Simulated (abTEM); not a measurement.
# Simulated microscope pictures of ZrPt₃ along [110]

ZrPt₃ (space group Pm3̄m, No. 221); a = 4.044 Å. Multislice simulation (abTEM) with 200 keV electrons focused to a probe of 18 mrad half-angle, through 23 Å of crystal along [110], averaged over 2 snapshots of vibrating atoms. The potential is that of free atoms plus the change by bonding from a density by PBE in GPAW (a 450 eV cutoff and 6 × 6 × 6 k-points). The annular bright-field detector collects from 9 to 18 mrad. Columns that are equal by symmetry are averaged. Symbols in the lower left quarter mark the atom columns.

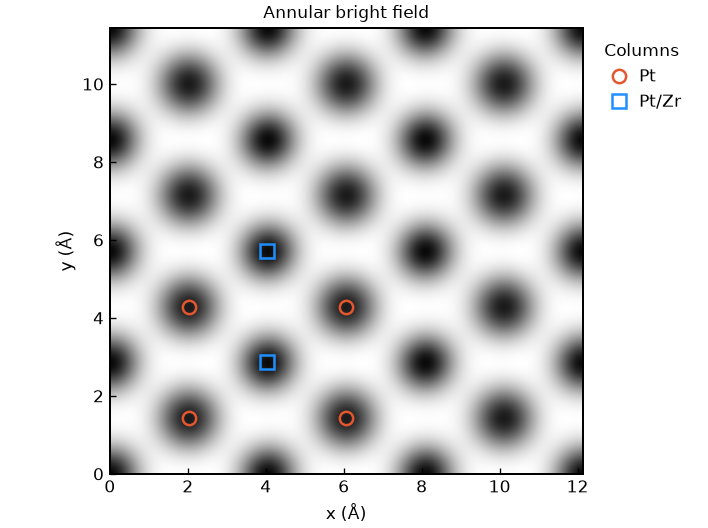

In the annular bright field atoms are dark: the Pt/Zr column lies about 43 % under the open gap and Pt about 40 %.

The structure is taken as given: this run doesn't tell whether it is the form that the compound takes at room conditions.

The run (abTEM, STEM image, ZrPt3) took 23 s on 1 thread of Arm Neoverse N1, shared host.
